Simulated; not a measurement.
# Run report: C$_{4}$H$_{12}$Sn, geometry relaxation

C$_{4}$H$_{12}$Sn, computed with HF/STO-3G, RHF.

The geometry comes from this level: PBE0-D4/def2-TZVP. Figures and captions count atoms from 1; the log counts them from 0 in places.

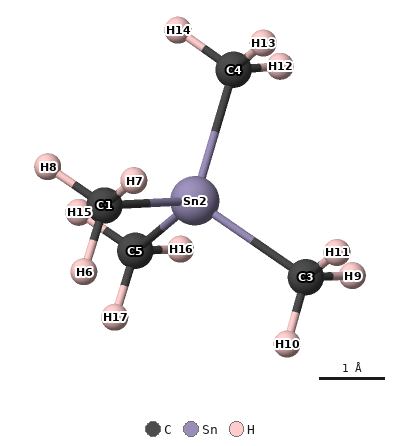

*The input geometry (ball-and-stick view, seen at a tilt; atoms are numbered from 1 in the order of the input). Sticks mark near contacts.*

Bond lengths as drawn: C–H 1.09 Å and C–Sn 2.15 Å.

## Key numbers

| quantity | value |
| --- | --- |
| outcome | converged |
| total energy | −6119.988723 hartree |
| basis functions | 59 |
| largest force | 0.000 eV/Å |
| SCF solution under orbital rotations | stable |
| HOMO | −9.21 eV |
| LUMO | 12.15 eV |
| dipole moment | 0.00 D |
| hardware | 1 thread of Intel Xeon (Granite Rapids), 12 GiB of memory available, shared host |
| wall time | 12 s |
| peak memory | 0.17 GiB |

## Input
```yaml
crystal:
  periodic: [false, false, false]
  atoms:
    - {symbol: C, position_ang: [-0.450590, 0.847090, -1.921310]}
    - {symbol: Sn, position_ang: [-0.000010, -0.000030, 0.000060]}
    - {symbol: C, position_ang: [2.084150, 0.281310, 0.435320]}
    - {symbol: C, position_ang: [-0.449910, -2.099920, -0.019970]}
    - {symbol: C, position_ang: [-1.183640, 0.971530, 1.505860]}
    - {symbol: H, position_ang: [-0.231200, 1.915900, -1.926320]}
    - {symbol: H, position_ang: [0.146720, 0.366440, -2.697660]}
    - {symbol: H, position_ang: [-1.506240, 0.708250, -2.159670]}
    - {symbol: H, position_ang: [2.328700, -0.141750, 1.410880]}
    - {symbol: H, position_ang: [2.329620, 1.344380, 0.446530]}
    - {symbol: H, position_ang: [2.699990, -0.209230, -0.320080]}
    - {symbol: H, position_ang: [-0.213990, -2.548310, 0.946360]}
    - {symbol: H, position_ang: [0.134420, -2.606500, -0.789680]}
    - {symbol: H, position_ang: [-1.509250, -2.259180, -0.227230]}
    - {symbol: H, position_ang: [-2.246520, 0.832330, 1.302350]}
    - {symbol: H, position_ang: [-0.961290, 0.556140, 2.489990]}
    - {symbol: H, position_ang: [-0.970980, 2.041550, 1.524580]}
basis:
  gaussian:
    orbitals: STO-3G
total_charge: 0
hamiltonian:
  xc: hf
relax:
  f_tol: 0.002
output:
  orbitals: {seedname: orbitals}
```

Command:
```bash
dft run molecule.yaml --threads 1 --pin off --max-ram 3480MiB --events-out events.jsonl --progress --plain --runs-dir runs
```

## Log
```
The last accepted step is kept in runs//last_step.txt (removed where the run ends without a failure and the disk answers)
Functional definition: HF
  name "HF"
  exchange = exact_x
  correlation = 0
863 factors; integrals over basis functions are off by at most 1.4e-5 eV
mean field evaluation 1: about -166532.4194 eV, gradient 1.3e1 eV
mean field evaluation 2: about -166532.5362 eV, gradient 1.3e1 eV
mean field evaluation 4: about -166533.2722 eV, gradient 1.2e-1 eV
mean field evaluation 8: about -166533.2723 eV, gradient 1.3e-4 eV
mean field -166533.27232916 eV, -6119.9848777903 hartree, gradient 1.4e-5 eV, S^2 0.000000; 0 other end points of the search recorded, 0 dependent functions left out
the calculation of the forces begins
reference -166533.27232916 eV, -6119.9848777903 hartree; 43, 43 occupied and 16, 16 virtual orbitals, 863 factors
relax step   1: F+E_penalty+E_count = -166533.27232916 eV  Δ(F+E_penalty+E_count) = +0.000e0 eV  max|allowed force component| = 7.046e-1 eV/Å  Δτ_max = 0.0000 Å  (21 SCF iters, accepted)
these checks for a lower state are left out or cut short: starts, cluster_reference, orbital_swaps, neighbouring_geometries, increment
863 factors; integrals over basis functions are off by at most 1.3e-5 eV
mean field evaluation 16: about -166533.3613 eV, gradient 5.1e-6 eV
mean field -166533.36131384 eV, -6119.9881479171 hartree, gradient 5.1e-6 eV, S^2 0.000000; 0 other end points of the search recorded, 0 dependent functions left out
the calculation of the forces begins
reference -166533.36131384 eV, -6119.9881479171 hartree; 43, 43 occupied and 16, 16 virtual orbitals, 863 factors
relax step   2: F+E_penalty+E_count = -166533.36131384 eV  Δ(F+E_penalty+E_count) = -8.898e-2 eV  max|allowed force component| = 5.342e-1 eV/Å  Δτ_max = 0.0523 Å  (19 SCF iters, accepted)
these checks for a lower state are left out or cut short: starts, cluster_reference, orbital_swaps, neighbouring_geometries, increment
863 factors; integrals over basis functions are off by at most 1.3e-5 eV
mean field -166533.37676848 eV, -6119.9887158646 hartree, gradient 4.4e-6 eV, S^2 0.000000; 0 other end points of the search recorded, 0 dependent functions left out
the calculation of the forces begins
reference -166533.37676848 eV, -6119.9887158646 hartree; 43, 43 occupied and 16, 16 virtual orbitals, 863 factors
relax step   3: F+E_penalty+E_count = -166533.37676848 eV  Δ(F+E_penalty+E_count) = -1.545e-2 eV  max|allowed force component| = 6.380e-2 eV/Å  Δτ_max = 0.0154 Å  (20 SCF iters, accepted)
these checks for a lower state are left out or cut short: starts, cluster_reference, orbital_swaps, neighbouring_geometries, increment
863 factors; integrals over basis functions are off by at most 1.3e-5 eV
mean field -166533.37696681 eV, -6119.9887231531 hartree, gradient 4.4e-6 eV, S^2 0.000000; 0 other end points of the search recorded, 0 dependent functions left out
the calculation of the forces begins
reference -166533.37696681 eV, -6119.9887231531 hartree; 43, 43 occupied and 16, 16 virtual orbitals, 863 factors
relax step   4: F+E_penalty+E_count = -166533.37696681 eV  Δ(F+E_penalty+E_count) = -1.983e-4 eV  max|allowed force component| = 3.131e-3 eV/Å  Δτ_max = 0.0024 Å  (21 SCF iters, accepted)
these checks for a lower state are left out or cut short: starts, cluster_reference, orbital_swaps, neighbouring_geometries, increment
863 factors; integrals over basis functions are off by at most 1.3e-5 eV
mean field evaluation 32: about -166533.2704 eV, gradient 2.5e-1 eV
mean field -166533.37697530 eV, -6119.9887234649 hartree, gradient 4.4e-6 eV, S^2 0.000000; 0 other end points of the search recorded, 0 dependent functions left out
the calculation of the forces begins
reference -166533.37697530 eV, -6119.9887234649 hartree; 43, 43 occupied and 16, 16 virtual orbitals, 863 factors
relax step   5: F+E_penalty+E_count = -166533.37697530 eV  Δ(F+E_penalty+E_count) = -8.485e-6 eV  max|allowed force component| = 4.672e-4 eV/Å  Δτ_max = 0.0015 Å  (20 SCF iters, accepted)
```

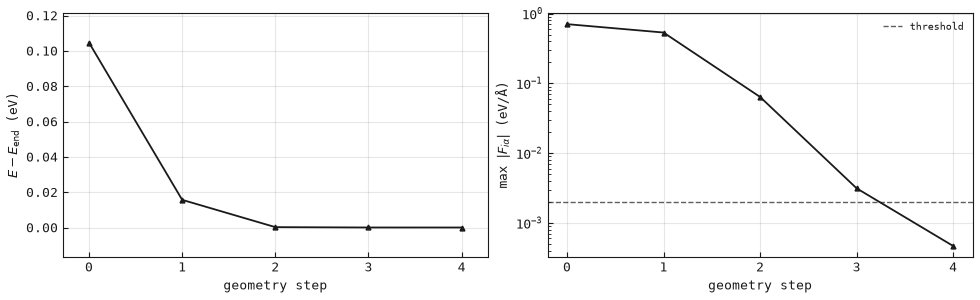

*Progress of the relaxation, step by step (the first geometry is step 0 here and step 1 in the log).*

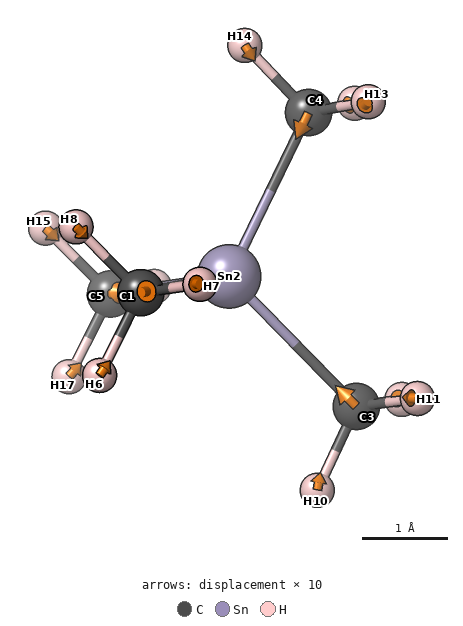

*The starting structure with the displacements as orange arrows, magnified 10 times (ball-and-stick view, seen at a tilt). The two geometries are laid on each other by the best rigid fit.*

The largest moves after the best rigid fit, 0.036 Å, are those of C1, C3, C4 and C5. Largest moves by element: C 0.036 Å, H 0.024 Å. Sn stays in place. Among the contacts that change: C1–Sn2 2.148 → 2.111 Å, C1–H6 1.091 → 1.082 Å. Over 4 geometry steps the energy falls by 0.105 eV. The largest force component goes from 0.7 to 0.00047 eV/Å. (Atoms are counted from 1 in the order of the input.)

```
863 factors; integrals over basis functions are off by at most 1.3e-5 eV
mean field -166533.37697529 eV, -6119.9887234649 hartree, gradient 4.4e-6 eV, S^2 0.000000; 1 other end points of the search recorded, 0 dependent functions left out
the calculation of the forces begins
reference -166533.37697529 eV, -6119.9887234649 hartree; 43, 43 occupied and 16, 16 virtual orbitals, 863 factors
Total energy: -166533.37697529 eV, -6119.9887234649 hartree
Atom 0 at    -0.443662     0.832472    -1.888732 Å, force    -0.000108     0.000182    -0.000419 eV/Å
Atom 1 at     0.000002     0.000002     0.000006 Å, force     0.000001     0.000008    -0.000002 eV/Å
Atom 2 at     2.048844     0.276982     0.427443 Å, force     0.000456     0.000076     0.000079 eV/Å
Atom 3 at    -0.442008    -2.064320    -0.019395 Å, force    -0.000097    -0.000467     0.000002 eV/Å
Atom 4 at    -1.163178     0.954866     1.480690 Å, force    -0.000248     0.000207     0.000339 eV/Å
Atom 5 at    -0.232863     1.893196    -1.921874 Å, force    -0.000085    -0.000348    -0.000202 eV/Å
Atom 6 at     0.134228     0.371490    -2.678801 Å, force    -0.000309     0.000243     0.000091 eV/Å
Atom 7 at    -1.486775     0.710196    -2.148793 Å, force     0.000329     0.000136    -0.000023 eV/Å
Atom 8 at     2.319568    -0.135393     1.390420 Å, force     0.000138     0.000171    -0.000345 eV/Å
Atom 9 at     2.319323     1.324441     0.445876 Å, force     0.000054    -0.000352     0.000058 eV/Å
Atom 10 at     2.682737    -0.199268    -0.308788 Å, force    -0.000060     0.000221     0.000300 eV/Å
Atom 11 at    -0.222760    -2.532996     0.930838 Å, force    -0.000249     0.000040    -0.000310 eV/Å
Atom 12 at     0.129990    -2.592523    -0.770720 Å, force    -0.000163    -0.000004     0.000363 eV/Å
Atom 13 at    -1.486779    -2.251411    -0.229441 Å, force     0.000385    -0.000163    -0.000048 eV/Å
Atom 14 at    -2.223313     0.834737     1.300820 Å, force     0.000295     0.000195     0.000183 eV/Å
Atom 15 at    -0.964177     0.559045     2.467803 Å, force    -0.000205     0.000175    -0.000243 eV/Å
Atom 16 at    -0.969195     2.018482     1.522659 Å, force    -0.000135    -0.000320     0.000176 eV/Å
Dipole moment:     0.000003     0.000003     0.000005 e Å
```

## Trajectory as extended XYZ (Å, eV, eV/Å), 5 frames, from step=1 to step=5
```
17
Properties=species:S:1:pos:R:3:forces:R:3 step=1 energy=-166533.27233
C    -0.4506    0.8471   -1.9213    0.1518  -0.2854   0.6434
Sn    0.0000    0.0000    0.0001    0.0004   0.0006  -0.0024
C     2.0842    0.2813    0.4353   -0.6994  -0.0933  -0.1444
C    -0.4499   -2.0999   -0.0200    0.1492   0.7046   0.0066
C    -1.1836    0.9715    1.5059    0.3985  -0.3265  -0.5033
H    -0.2312    1.9159   -1.9263   -0.1501  -0.4162  -0.1970
H     0.1467    0.3664   -2.6977   -0.3290   0.3153   0.1657
H    -1.5062    0.7083   -2.1597    0.4506   0.1537  -0.0875
H     2.3287   -0.1417    1.4109    0.1025   0.2289  -0.4146
H     2.3296    1.3444    0.4465    0.1017  -0.4719   0.0403
H     2.7000   -0.2092   -0.3201   -0.0751   0.2603   0.4013
H    -0.2140   -2.5483    0.9464   -0.1583  -0.0067  -0.4576
H     0.1344   -2.6065   -0.7897   -0.3221   0.0212   0.3611
H    -1.5092   -2.2592   -0.2272    0.4530  -0.1445   0.0955
H    -2.2465    0.8323    1.3023    0.3785   0.1663   0.2519
H    -0.9613    0.5561    2.4900   -0.2290   0.2975  -0.3065
H    -0.9710    2.0415    1.5246   -0.2231  -0.4039   0.1476
17
Properties=species:S:1:pos:R:3:forces:R:3 step=2 energy=-166533.36131
C    -0.4398    0.8261   -1.8750   -0.1142   0.2171  -0.4869
Sn    0.0000    0.0000   -0.0001   -0.0011  -0.0015   0.0065
C     2.0334    0.2749    0.4251    0.5303   0.0695   0.1080
C    -0.4393   -2.0487   -0.0195   -0.1124  -0.5342  -0.0054
C    -1.1543    0.9476    1.4697   -0.3031   0.2486   0.3800
H    -0.2341    1.8881   -1.9192    0.0241  -0.0144   0.0835
H     0.1339    0.3739   -2.6739    0.0325  -0.0484   0.0723
H    -1.4810    0.7086   -2.1470   -0.0022  -0.0404   0.0807
H     2.3163   -0.1332    1.3871   -0.0905  -0.0217  -0.0007
H     2.3167    1.3196    0.4451   -0.0897   0.0088  -0.0200
H     2.6773   -0.1986   -0.3050   -0.0749  -0.0224  -0.0349
H    -0.2194   -2.5297    0.9251    0.0249   0.0833   0.0211
H     0.1243   -2.5870   -0.7709    0.0323   0.0804  -0.0150
H    -1.4834   -2.2487   -0.2243   -0.0001   0.0936  -0.0036
H    -2.2174    0.8322    1.3007    0.0284  -0.0443  -0.0693
H    -0.9628    0.5616    2.4629    0.0594  -0.0537  -0.0507
H    -0.9703    2.0133    1.5192    0.0561  -0.0203  -0.0658
17
Properties=species:S:1:pos:R:3:forces:R:3 step=3 energy=-166533.37677
C    -0.4432    0.8326   -1.8878   -0.0136   0.0219  -0.0619
Sn    0.0000    0.0000    0.0002    0.0011   0.0016  -0.0067
C     2.0483    0.2763    0.4272    0.0626   0.0131   0.0194
C    -0.4416   -2.0638   -0.0194   -0.0191  -0.0638  -0.0003
C    -1.1634    0.9549    1.4797   -0.0315   0.0265   0.0524
H    -0.2337    1.8941   -1.9225   -0.0003  -0.0227   0.0135
H     0.1352    0.3727   -2.6789   -0.0080   0.0040   0.0230
H    -1.4863    0.7100   -2.1500    0.0200  -0.0025   0.0152
H     2.3200   -0.1352    1.3909   -0.0146   0.0057  -0.0189
H     2.3202    1.3240    0.4456   -0.0148  -0.0196  -0.0023
H     2.6844   -0.2000   -0.3079   -0.0258   0.0051   0.0080
H    -0.2203   -2.5348    0.9298   -0.0011   0.0205  -0.0154
H     0.1276   -2.5933   -0.7727   -0.0059   0.0227   0.0124
H    -1.4874   -2.2518   -0.2266    0.0206   0.0128   0.0036
H    -2.2244    0.8344    1.3023    0.0251  -0.0050  -0.0081
H    -0.9639    0.5605    2.4679    0.0007   0.0034  -0.0236
H    -0.9713    2.0194    1.5222    0.0045  -0.0236  -0.0104
17
Properties=species:S:1:pos:R:3:forces:R:3 step=4 energy=-166533.37697
C    -0.4435    0.8324   -1.8885    0.0006  -0.0012   0.0027
Sn    0.0000    0.0000    0.0000    0.0000   0.0000  -0.0002
C     2.0486    0.2768    0.4275   -0.0031  -0.0004  -0.0004
C    -0.4420   -2.0641   -0.0194    0.0005   0.0031   0.0001
C    -1.1631    0.9548    1.4805    0.0018  -0.0015  -0.0021
H    -0.2330    1.8932   -1.9212   -0.0004   0.0018  -0.0025
H     0.1349    0.3716   -2.6783   -0.0002   0.0008  -0.0031
H    -1.4865    0.7097   -2.1486   -0.0014   0.0010  -0.0026
H     2.3189   -0.1354    1.3906    0.0031   0.0001   0.0013
H     2.3190    1.3243    0.4456    0.0028   0.0012   0.0006
H     2.6823   -0.1997   -0.3086    0.0030   0.0000  -0.0001
H    -0.2215   -2.5328    0.9304   -0.0006  -0.0030   0.0007
H     0.1291   -2.5919   -0.7717    0.0000  -0.0030  -0.0005
H    -1.4870   -2.2508   -0.2282   -0.0013  -0.0030  -0.0003
H    -2.2232    0.8340    1.3007   -0.0023   0.0012   0.0017
H    -0.9636    0.5593    2.4675   -0.0014   0.0009   0.0027
H    -0.9695    2.0185    1.5218   -0.0013   0.0020   0.0020
17
Properties=species:S:1:pos:R:3:forces:R:3 step=5 energy=-166533.37697
C    -0.4437    0.8325   -1.8887   -0.0001   0.0002  -0.0004
Sn    0.0000    0.0000    0.0000    0.0000   0.0000   0.0000
C     2.0488    0.2770    0.4274    0.0005   0.0001   0.0001
C    -0.4420   -2.0643   -0.0194   -0.0001  -0.0005   0.0000
C    -1.1632    0.9549    1.4807   -0.0002   0.0002   0.0003
H    -0.2329    1.8932   -1.9219   -0.0001  -0.0003  -0.0002
H     0.1342    0.3715   -2.6788   -0.0003   0.0002   0.0001
H    -1.4868    0.7102   -2.1488    0.0003   0.0001   0.0000
H     2.3196   -0.1354    1.3904    0.0001   0.0002  -0.0003
H     2.3193    1.3244    0.4459    0.0001  -0.0004   0.0001
H     2.6827   -0.1993   -0.3088   -0.0001   0.0002   0.0003
H    -0.2228   -2.5330    0.9308   -0.0002   0.0000  -0.0003
H     0.1300   -2.5925   -0.7707   -0.0002   0.0000   0.0004
H    -1.4868   -2.2514   -0.2294    0.0004  -0.0002   0.0000
H    -2.2233    0.8347    1.3008    0.0003   0.0002   0.0002
H    -0.9642    0.5590    2.4678   -0.0002   0.0002  -0.0002
H    -0.9692    2.0185    1.5227   -0.0001  -0.0003   0.0002
```

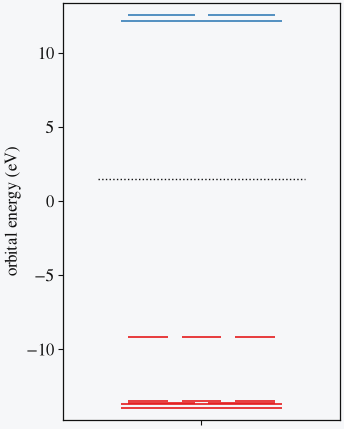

*Orbital energies near the frontier; the dotted line parts filled from empty levels, and levels within 0.02 eV of each other stand side by side.*

Highest filled −9.21 eV, lowest empty 12.15 eV, 21.36 eV apart.

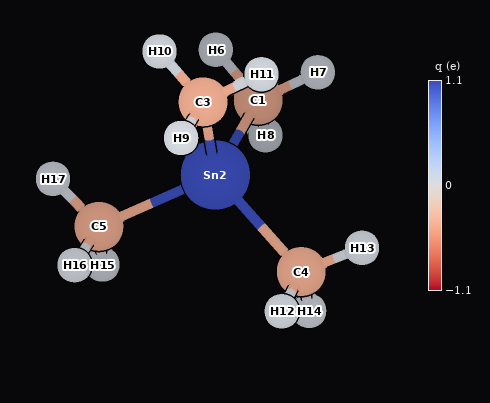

*Mulliken charges, as the colour of each atom (ball-and-stick view, seen at a tilt; atoms are numbered from 1 in the order of the input).*

By element: C −0.40, Sn +1.07 and H +0.04 e.
